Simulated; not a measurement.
CH$_{7}$BFN: several calculations on one system

### Relaxation

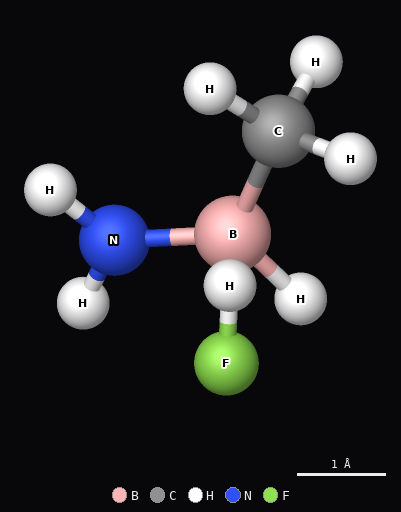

Starting structure of CH7BFN. A ball-and-stick model, seen from a free direction.

The run was meant to prepare an end point of a later path (reaction) calculation, from a guessed geometry; whether the relaxed structure still is that end point isn't judged here.

These are results of RKS B3LYP/6-31G*, not measurements.

The input:
```yaml
crystal:
  periodic: [false, false, false]
  atoms:
    - { symbol: B, position_ang: [-0.084253, 0.141116, 0.186858] }
    - { symbol: C, position_ang: [-0.095474, 0.180086, 1.782371] }
    - { symbol: H, position_ang: [-1.051722, -0.104971, 2.245928] }
    - { symbol: H, position_ang: [0.707466, -0.418038, 2.235036] }
    - { symbol: H, position_ang: [0.105316, 1.212282, 2.103544] }
    - { symbol: H, position_ang: [0.94742, 0.216436, -0.415766] }
    - { symbol: "N", position_ang: [-1.276724, 0.216348, -0.540398] }
    - { symbol: H, position_ang: [-2.195218, 0.148811, -0.1205] }
    - { symbol: H, position_ang: [-1.300302, 0.215652, -1.55043] }
    - { symbol: F, position_ang: [0.13283, -2.371683, 0.374598] }
    - { symbol: H, position_ang: [-0.160238, -2.053439, 1.19886] }
basis:
  gaussian: { orbitals: "6-31G*" }
hamiltonian:
  xc: b3lyp
relax:
  f_tol: 0.03
  max_steps: 50
output:
  orbitals: {}
```

Command:
```bash
dft run input.yaml --threads 1 --pin off --max-ram 2048MiB --backend cpu --events-out ev --progress --plain --runs-dir out
```

Question: Predict the outcome.

Answer: The atom that moves furthest after the best rigid fit is H11 (1.30 Å). By element the largest moves are H 1.30 Å, N 0.43 Å, F 0.33 Å, C 0.28 Å, B 0.20 Å. Among the contacts that change: B1–C2 1.596 → 1.570 Å, B1–N7 1.399 → 1.418 Å, F10–H11 0.931 → 0.949 Å. Among the angles between lasting bonds that change: B1–C2–H4 113.2° → 109.8°, B1–C2–H5 108.3° → 110.4°. Among other motions, groups turn about B1–C2 by about 25°. After 19 accepted moves (25 points after the start) the energy has fallen by 0.251 eV. The largest force component goes from 0.37 to 0.021 eV/Å. The line search rejected the trial steps at points 2, 3, 7, 11, 18, 21 of the run, counted from 0. Cost: 68 s on 1 thread of Arm Neoverse V2, with other jobs on the host, peak memory 0.17 GiB.

The structure at the end:

```xyz
11

B    -0.0239    0.2269    0.3608
C    -0.0689    0.4298    1.9167
H    -1.0628    0.3071    2.3656
H     0.6099   -0.2828    2.4043
H     0.3027    1.4290    2.1828
H     0.9806    0.3756   -0.2730
N    -1.1741   -0.1627   -0.3707
H    -2.0976   -0.1841    0.0477
H    -1.1985   -0.1610   -1.3830
F    -0.0039   -2.6571    0.2846
H    -0.5343   -1.9381   -0.0358
```

After the run, drawn alike:

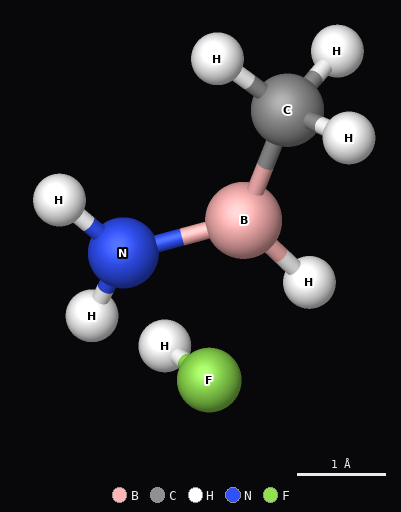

### Relaxation

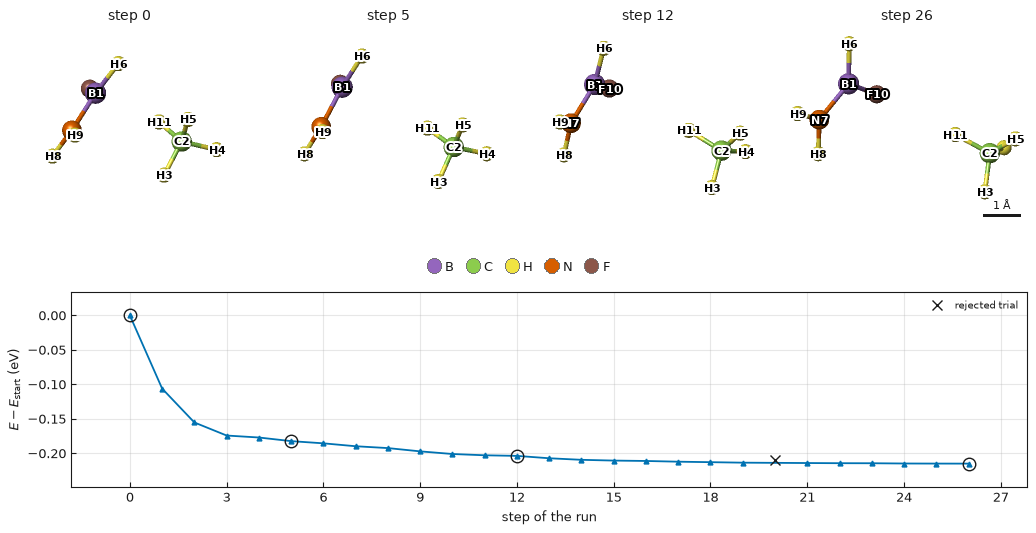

Frames of a relaxation of CH₇BFN, marked on the history of the run. Style: ball-and-stick. Shown at a tilt.

The run was meant to prepare an end point of a later path (reaction) calculation, from a guessed geometry; whether the relaxed structure still is that end point isn't judged here.

Method: RKS B3LYP/6-31G* in the program.

Input
```yaml
crystal:
  periodic: [false, false, false]
  atoms:
    - { symbol: B, position_ang: [-0.110352, -0.496869, -0.535137] }
    - { symbol: C, position_ang: [0.027113, -0.187608, 2.262272] }
    - { symbol: H, position_ang: [-1.051089, -0.008602, 2.256481] }
    - { symbol: H, position_ang: [0.372442, -0.271144, 3.298401] }
    - { symbol: H, position_ang: [0.537588, 0.653212, 1.787879] }
    - { symbol: H, position_ang: [0.847979, 0.20659, -0.652034] }
    - { symbol: "N", position_ang: [-1.398319, -0.000519, -0.752947] }
    - { symbol: H, position_ang: [-2.230807, -0.566119, -0.656174] }
    - { symbol: H, position_ang: [-1.577726, 0.971289, -0.955441] }
    - { symbol: F, position_ang: [0.061843, -1.796351, -0.280369] }
    - { symbol: H, position_ang: [0.250428, -1.121278, 1.727169] }
basis:
  gaussian: { orbitals: "6-31G*" }
hamiltonian:
  xc: b3lyp
relax:
  f_tol: 0.03
  max_steps: 50
output:
  orbitals: {}
```

Command:
```bash
dft run input.yaml --threads 1 --pin off --max-ram 2048MiB --backend cpu --events-out ev --progress --plain --runs-dir out
```

Q: What happens along the run?

A: The largest move after the best rigid fit is that of H9, 1.62 Å. Largest moves by element: H 1.62 Å, C 1.00 Å, N 0.91 Å, B 0.81 Å, F 0.71 Å. Among the contacts that change: B1–F10 1.335 → 1.346 Å, C2–H11 1.099 → 1.093 Å. Over 25 accepted moves (26 points after the start) the energy falls by 0.215 eV. Largest force component: 0.65 eV/Å at the start, 0.0089 eV/Å at the end. The line search rejected the trial step at point 20 of the run, counted from 0. The forces were under the threshold at step 18 (counted from 0), but the run went on from there. Cost: 67 s on 1 thread of Arm Neoverse V2, on a shared host, peak memory 0.17 GiB. From step 0 to 5: H6 moves most (0.50 Å), energy −0.182 eV. From step 5 to 12: H9 moves most (0.66 Å), energy −0.021 eV. From step 12 to 26: H9 moves most (0.65 Å), energy −0.011 eV.

### Path

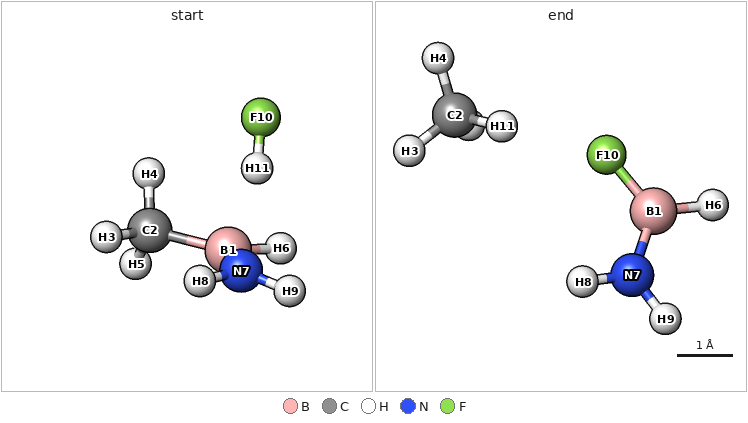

The two relaxed end points of a path for CH$_{7}$BFN. A ball-and-stick model, seen from a free direction.

All numbers below come from an electronic-structure code, RKS B3LYP/6-31G*.

Run with 9 movable images; climbing image; force threshold 0.05 eV/Å; iteration limit 60.

Start:
```xyz
11

B    -0.0289    0.2265    0.3547
C    -0.0531    0.4335    1.9105
H    -1.0406    0.3107    2.3732
H     0.6332   -0.2769    2.3908
H     0.3208    1.4339    2.1689
H     0.9668    0.3747   -0.2931
N    -1.1884   -0.1665   -0.3601
H    -2.1061   -0.1879    0.0708
H    -1.2265   -0.1675   -1.3720
F    -0.0063   -2.6576    0.2858
H    -0.5418   -1.9402   -0.0292
```

End:
```xyz
11

B    -0.2049   -0.6470   -1.2783
C     0.1596    0.1462    3.2244
H    -0.8642    0.3483    3.5525
H     0.6239   -0.5699    3.9086
H     0.7324    1.0779    3.2327
H     0.7056   -0.3662   -2.0000
N    -1.5317   -0.4414   -1.6607
H    -2.3179   -0.6708   -1.0673
H    -1.7846   -0.0499   -2.5558
F     0.0632   -1.1761   -0.0698
H     0.1478   -0.2687    2.2137
```

> Predict the minimum-energy path and its barrier.

Forward barrier 32.9 kcal/mol, backward barrier 73.7 kcal/mol, with image 3 at the top; the reaction energy is −40.8 kcal/mol. Breaking: B1–C2 (1.57 → 1.79 at the top → 4.59 Å), F10–H11 (0.95 → 1.18 at the top → 2.46 Å). Forming: B1–F10 (2.89 → 1.72 at the top → 1.35 Å), C2–H11 (3.10 → 1.37 at the top → 1.09 Å). The band converged in 41 iterations, with a climbing image at the top. At the top, the vibrational analysis gives one imaginary mode (1156i cm⁻¹), as a transition state must have.

Energies of the converged images:

| image | path (Å) | E (kcal/mol) |
| --- | --- | --- |
| 0 | 0.00 | 0.0 |
| 1 | 1.97 | 0.8 |
| 2 | 3.93 | 5.3 |
| 3 | 5.90 | 32.9 |
| 4 | 6.82 | -16.3 |
| 5 | 7.75 | -37.2 |
| 6 | 8.68 | -40.2 |
| 7 | 9.60 | -40.5 |
| 8 | 10.52 | -40.6 |
| 9 | 11.45 | -40.7 |
| 10 | 12.37 | -40.8 |

The geometry at the top of the path:

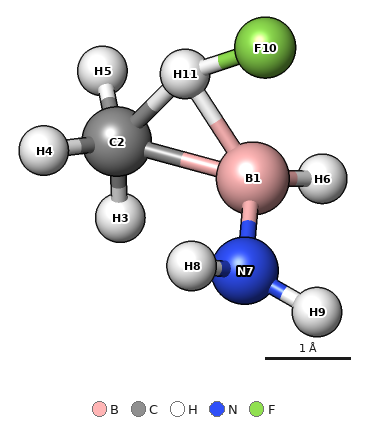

The run took 12 min on 1 thread of Arm Neoverse V2, with other jobs on the host, peak memory 0.17 GiB.
